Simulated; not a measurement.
# Electron bands of CaI₂

A single layer of CaI₂ with a hexagonal cell, 3.9 Å from its lowest to its highest nuclei, with a = 4.377 Å in the plane. These bands were calculated with the PBE functional (a plane-wave cutoff of 420 eV and 6 × 6 × 1 k-points). Dots are the computed points. Zero is the top of the valence band.

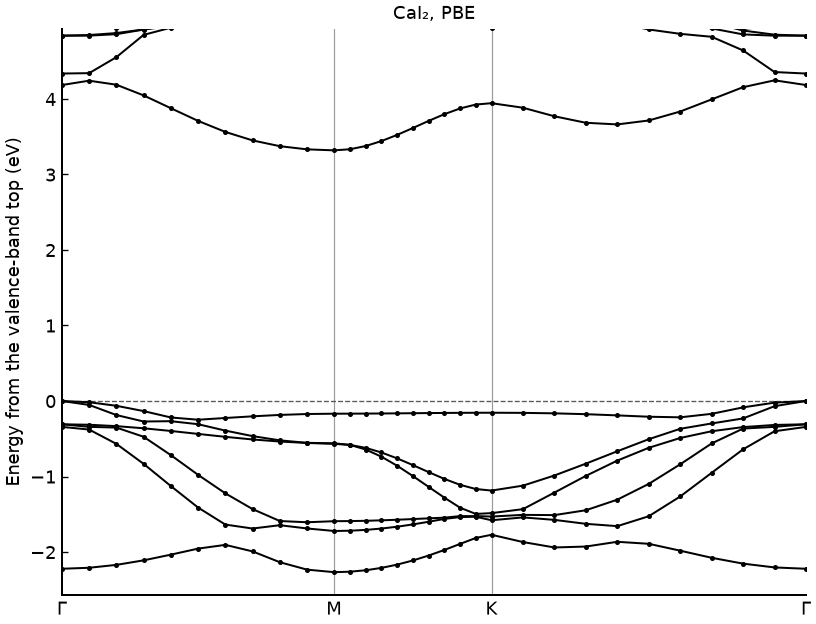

## Exercises

1. Where on the path is the highest filled state?
2. Where is the bottom of the conduction band?
3. Is the gap on this path direct, and how large is it?

## Answers

1. At Γ.
2. At M.
3. Indirect, 3.32 eV; the smallest vertical gap is 3.49 eV.

PBE as a rule gives too small a gap, so the measured one is probably larger. Spin–orbit coupling is left out.

Run time: 8.1 s on 4 threads of Arm Neoverse V1, shared host (SCF and bands, PBE, CaI2, 3 atoms, k-mesh 6×6×1, cutoff 420 eV).
